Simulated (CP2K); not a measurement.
**C2H5BClSi− (SMILES BC(=C)[SiH-]Cl) at MNDO**

What is the vertical electron affinity of C2H5BClSi− at MNDO? 

The results are computed with CP2K 2026.2.

3 further runs of the same task are left out: 1 that didn't finish, 2 set aside as unsound or not needed.

## 1. The structure to begin with

C2H5BClSi− has 10 atoms, charge -1, and is taken as a singlet. SMILES: `BC(=C)[SiH-]Cl`. The coordinates come from a GFN2-xTB relaxation. This is one conformer, not always the lowest.

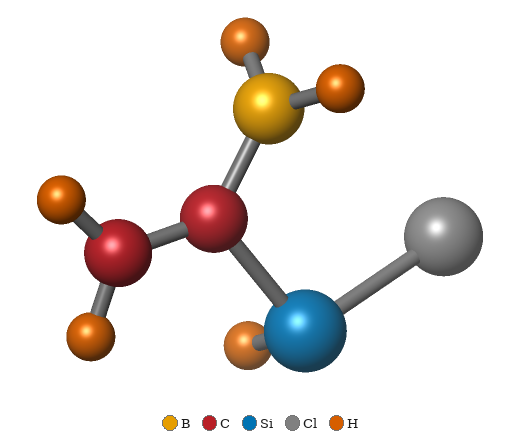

Viewed from a chosen angle; boron amber, carbon red, silicon blue, chlorine grey, hydrogen orange.

## 2. Energy and gradient at MNDO

File qs.inp:

```
&FORCE_EVAL
   METHOD Quickstep
   &DFT
      CHARGE -1
      MULTIPLICITY 1
      ! Quickstep
      &QS
         METHOD MNDO
         EPS_DEFAULT 1.0E-10
         &SE
            &COULOMB
               CUTOFF [angstrom] 50
               RC_RANGE [angstrom] 0
            &END COULOMB
            &EXCHANGE
               CUTOFF [angstrom] 50
               RC_RANGE [angstrom] 0
            &END EXCHANGE
         &END SE
      &END QS
      ! no periodic images
      &POISSON
         PERIODIC NONE
         POISSON_SOLVER ANALYTIC
      &END POISSON
      ! self-consistent field
      &SCF
         SCF_GUESS ATOMIC
         EPS_SCF 1.0E-06
         MAX_SCF 40
         &OT ON
            MINIMIZER DIIS
            PRECONDITIONER FULL_ALL
         &END OT
         &OUTER_SCF
            EPS_SCF 1.0E-06
            MAX_SCF 10
         &END OUTER_SCF
      &END SCF
      ! extra output
      &PRINT
         &MOMENTS
            PERIODIC F
            REFERENCE COM
            MAX_MOMENT 1
         &END MOMENTS
         &MO_CUBES
            NLUMO 1
            NHOMO -1
            WRITE_CUBE F
         &END MO_CUBES
         &HIRSHFELD OFF
         &END HIRSHFELD
      &END PRINT
   &END DFT
   ! structure
   &SUBSYS
      ! vacuum box
      &CELL
         ABC [angstrom] 14 14.2 13.4
         PERIODIC NONE
      &END CELL
      &COORD
         B     -1.397780     0.081950    -0.186920
         C     -0.002400    -0.179510     0.324990
         C      0.506990    -1.109030     1.127020
         Si     1.250660     1.159110    -0.269870
         Cl     0.093760     2.310270    -1.830540
         H     -2.053400     0.957010     0.261170
         H     -1.839570    -0.538590    -1.092320
         H     -0.101350    -1.876580     1.598300
         H      1.564930    -1.158010     1.364870
         H      1.978170     0.353370    -1.296700
      &END COORD
      &TOPOLOGY
         &CENTER_COORDINATES
         &END CENTER_COORDINATES
      &END TOPOLOGY
   &END SUBSYS
   &PRINT
      &FORCES ON
      &END FORCES
   &END PRINT
&END FORCE_EVAL

&GLOBAL
   PROJECT qs
   RUN_TYPE ENERGY_FORCE
   PRINT_LEVEL MEDIUM
&END GLOBAL
```

Started as:

```console
$ OMP_NUM_THREADS=1 cp2k.psmp -i qs.inp > qs.out 2>&1
```

Log:

```text
CP2K| version string:                                       CP2K version 2026.2
[...]
 GLOBAL| Method name                                                        CP2K
[...]
 GLOBAL| Run type                                                   ENERGY_FORCE
[...]
                             - Atoms:                                         10
[...]
                             - Spherical basis functions:                     25
[...]
 Number of electrons:                                                         28
[...]
     1 OT DIIS     0.15E+00    0.0     0.37398062       -26.0442556183 -2.60E+01
[...]
    10 OT DIIS     0.15E+00    0.0     0.00000075       -30.8653202751 -1.11E-10
  *** SCF run converged in    10 steps ***
  Core-core repulsion energy [eV]:                           1577.41621056196504
  Core Hamiltonian energy [eV]:                             -1356.74330041068561
  Two-electron integral energy [eV]:                        -2121.12197602661581
  Electronic energy [eV]:                                   -2417.30428842399351
  Total energy [eV]:                                         -839.88807786202858
  Atomic reference energy [eV]:                               838.76526392050357
  Heat of formation [kcal/mol]:                               -25.89270665633515
[...]
 SE_DIPOLE| Moment [Debye]          0.54774076       2.00099731      -1.82630284
 SE_DIPOLE| Derivative [a.u.]       0.00000000       0.00000000       0.00000000
 *** WARNING in qs_scf_post_se.F:140 :: Printing of MO cube files not ***
 *** implemented for Semi-Empirical method.                           ***
 ENERGY| Total FORCE_EVAL ( QS ) energy [hartree]            -30.865320275198727
 FORCES| Atomic forces [hartree/bohr]
 FORCES|   Atom     x               y               z               |f|
 FORCES|      1  1.53696439E-02 -1.94004927E-03  5.40285478E-03   1.64067238E-02
 FORCES|      2 -4.00284768E-03  3.04922381E-02 -2.04519980E-02   3.69335024E-02
 FORCES|      3 -5.52700666E-03 -1.63072600E-03 -1.39359425E-03   5.92867395E-03
 FORCES|      4 -1.13650700E-02 -2.52514910E-02 -2.48977667E-02   3.72384398E-02
 FORCES|      5  4.71870511E-03 -3.77188725E-03  7.93661547E-03   9.97412535E-03
 FORCES|      6  4.14847411E-03 -1.01742096E-02 -4.41329517E-03   1.18406736E-02
 FORCES|      7  3.55583904E-03  7.54012697E-03  8.77238670E-03   1.21017467E-02
 FORCES|      8  1.09697581E-03 -5.03321408E-03  3.92458907E-03   6.47603268E-03
 FORCES|      9  3.20648534E-03 -3.45381625E-03  4.19785017E-03   6.31128679E-03
 FORCES|     10 -1.12011990E-02  1.32230283E-02  2.09223579E-02   2.71672670E-02
 FORCES| Sum    -4.16333634E-16  1.94289029E-16  7.77156117E-16
 FORCES| Total atomic force                                       9.02803164E-16
[...]
```

It took 1.2 s on 1 thread of Intel Xeon 6975P-C (Granite Rapids), shared host; peak memory 0.19 GiB.

## 3. Doublet [C2H5BClSi]2−

File gas.inp:

```
&GLOBAL
  PROJECT_NAME gas
  RUN_TYPE ENERGY_FORCE
  PRINT_LEVEL MEDIUM
&END GLOBAL
&FORCE_EVAL
  METHOD Quickstep
  &DFT
    CHARGE -2
    MULTIPLICITY 2
    SPIN_POLARIZED T
    # Quickstep
    &QS
      METHOD MNDO
      EPS_DEFAULT 1.0E-10
      &SE
        &COULOMB
          CUTOFF [angstrom] 50
          RC_RANGE [angstrom] 0
        &END COULOMB
        &EXCHANGE
          CUTOFF [angstrom] 50
          RC_RANGE [angstrom] 0
        &END EXCHANGE
      &END SE
    &END QS
    &POISSON
      PERIODIC NONE
      POISSON_SOLVER ANALYTIC
    &END POISSON
    &SCF
      SCF_GUESS ATOMIC
      EPS_SCF 1.0E-06
      MAX_SCF 40
      &OT
        MINIMIZER DIIS
        PRECONDITIONER FULL_ALL
      &END OT
      &OUTER_SCF
        EPS_SCF 1.0E-06
        MAX_SCF 10
      &END OUTER_SCF
    &END SCF
    &PRINT
      &MOMENTS
        PERIODIC F
        REFERENCE COM
        MAX_MOMENT 1
      &END MOMENTS
      &MO_CUBES
        NLUMO 5
        NHOMO -1
        WRITE_CUBE F
      &END MO_CUBES
      &HIRSHFELD OFF
      &END HIRSHFELD
    &END PRINT
  &END DFT
  # atoms, cell and kinds
  &SUBSYS
    &CELL
      ABC 14 14.2 13.4
      PERIODIC NONE
    &END CELL
    &COORD
      B     -1.397780     0.081950    -0.186920
      C     -0.002400    -0.179510     0.324990
      C      0.506990    -1.109030     1.127020
      Si     1.250660     1.159110    -0.269870
      Cl     0.093760     2.310270    -1.830540
      H     -2.053400     0.957010     0.261170
      H     -1.839570    -0.538590    -1.092320
      H     -0.101350    -1.876580     1.598300
      H      1.564930    -1.158010     1.364870
      H      1.978170     0.353370    -1.296700
    &END COORD
    &TOPOLOGY
      &CENTER_COORDINATES
      &END CENTER_COORDINATES
    &END TOPOLOGY
  &END SUBSYS
  &PRINT
    &FORCES ON
    &END FORCES
  &END PRINT
&END FORCE_EVAL
```

Started as:

```console
$ OMP_NUM_THREADS=1 cp2k.psmp gas.inp > gas.out
```

Log:

```text
CP2K| version string:                                       CP2K version 2026.2
[...]
 GLOBAL| Method name                                                        CP2K
[...]
 GLOBAL| Run type                                                   ENERGY_FORCE
[...]
                             - Atoms:                                         10
[...]
                             - Spherical basis functions:                     25
[...]
 Number of electrons:                                                         15
[...]
     1 OT DIIS     0.15E+00    0.0     0.19076218       -25.9143087665 -2.59E+01
[...]
    24 OT DIIS     0.15E+00    0.0     0.00000065       -30.6954992212  2.00E-07
  *** SCF run converged in    24 steps ***
  Core-core repulsion energy [eV]:                           1577.41621056196504
  Core Hamiltonian energy [eV]:                             -1383.80301750736817
  Two-electron integral energy [eV]:                        -2057.76041006104742
  Electronic energy [eV]:                                   -2412.68322253789165
  Total energy [eV]:                                         -835.26701197592683
  Atomic reference energy [eV]:                               838.76526392050357
  Heat of formation [kcal/mol]:                                80.67161268754202
[...]
 SE_DIPOLE| Moment [Debye]         -0.71305788      -3.11802719       1.87826801
 SE_DIPOLE| Derivative [a.u.]       0.00000000       0.00000000       0.00000000
 *** WARNING in qs_scf_post_se.F:140 :: Printing of MO cube files not ***
 *** implemented for Semi-Empirical method.                           ***
 ENERGY| Total FORCE_EVAL ( QS ) energy [hartree]            -30.695499168156111
 FORCES| Atomic forces [hartree/bohr]
 FORCES|   Atom     x               y               z               |f|
 FORCES|      1  4.64426056E-02 -1.49653760E-02  1.70441039E-02   5.16853903E-02
 FORCES|      2 -3.59285887E-02  9.75516258E-02 -6.04535429E-02   1.20257283E-01
 FORCES|      3  1.95249229E-02 -4.86489380E-02  2.90043060E-02   5.99098618E-02
 FORCES|      4 -2.61137465E-02 -4.07907680E-02 -2.77380160E-03   4.85129723E-02
 FORCES|      5  1.61695920E-03  8.32598701E-03 -4.68222874E-03   9.68813102E-03
 FORCES|      6  7.01298498E-04 -8.40805356E-04 -1.23296386E-02   1.23781566E-02
 FORCES|      7 -7.84233125E-03  2.13223515E-03  9.95765763E-03   1.28531526E-02
 FORCES|      8  1.25325408E-03 -7.95572759E-03  4.89105834E-03   9.42266942E-03
 FORCES|      9  5.13329888E-03 -5.59035663E-03  5.28012351E-03   9.24567731E-03
 FORCES|     10 -4.78767275E-03  1.07821236E-02  1.40619625E-02   1.83552387E-02
 FORCES| Sum    -3.33066907E-16  8.32667268E-16 -4.44089210E-16
 FORCES| Total atomic force                                       1.00074151E-15
[...]
```

Wall time 2.5 s (1 thread of Intel Xeon 6975P-C (Granite Rapids), shared host); peak memory 0.18 GiB.

## 4. Summary of results

At MNDO:

```
                                                        quantity           value
                                singlet C2H5BClSi−: total energy    -30.86532 Eh
   singlet C2H5BClSi−: heat of formation at this unrelaxed shape  -25.9 kcal/mol
                    singlet C2H5BClSi−: largest force on an atom      1.915 eV/Å
                             doublet [C2H5BClSi]2−: total energy    -30.69550 Eh
doublet [C2H5BClSi]2−: heat of formation at this unrelaxed shape   80.7 kcal/mol
                 doublet [C2H5BClSi]2−: largest force on an atom      6.184 eV/Å
             vertical electron affinity (to the doublet dianion)       -4.621 eV
```

The dianion lies 4.62 eV (446 kJ/mol) above the anion: the electron isn't bound at this level. The largest force (singlet C2H5BClSi−) is 1.91 eV/Å: the shape isn't a stationary point for this species at this level.
